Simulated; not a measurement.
```sh
dft run in.yaml --threads 2 --pin off --events-out ev --progress --plain --max-ram 4352MiB
```

```yaml
crystal:
  periodic: [false, false, false]
  atoms:
    - {symbol: O, position_ang: [-1.602508, -0.081744, -0.492344]}
    - {symbol: B, position_ang: [-0.283930, -0.403995, -0.467827]}
    - {symbol: Si, position_ang: [0.914873, 0.465699, 0.828048]}
    - {symbol: H, position_ang: [-2.101126, -0.578028, -1.146531]}
    - {symbol: H, position_ang: [0.159288, -1.238121, -1.213363]}
    - {symbol: H, position_ang: [0.534327, 1.594313, 1.711705]}
    - {symbol: H, position_ang: [2.379076, 0.241876, 0.780312]}
basis:
  gaussian: {orbitals: def2-TZVPP}
magnetization: {spin_polarized: true, initial_magnetization: 1}
hamiltonian: {xc: {name: B3LYP}, dispersion: d4}
```

Work out the structure from the coordinates.

Formula BH4OSi. It is an open-shell species. Coordination: 1 O bent; 1 B trigonal planar; 1 Si trigonal planar.

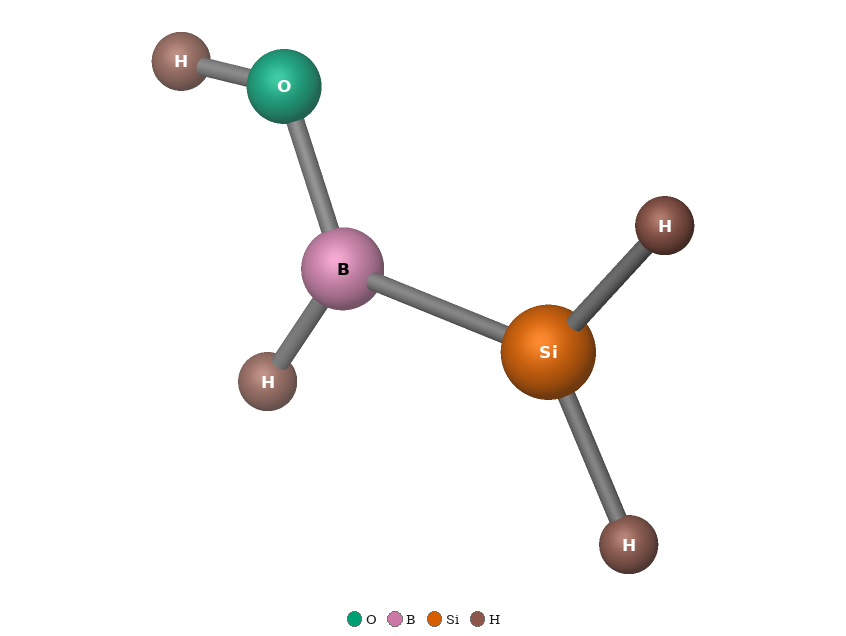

Timing: the B3LYP-D4/def2-TZVPP run behind this (7 atoms in its input) took 3.4 s of wall time on 2 threads of Arm Neoverse V1. The host was shared, so the time is rough. The program was a development build.
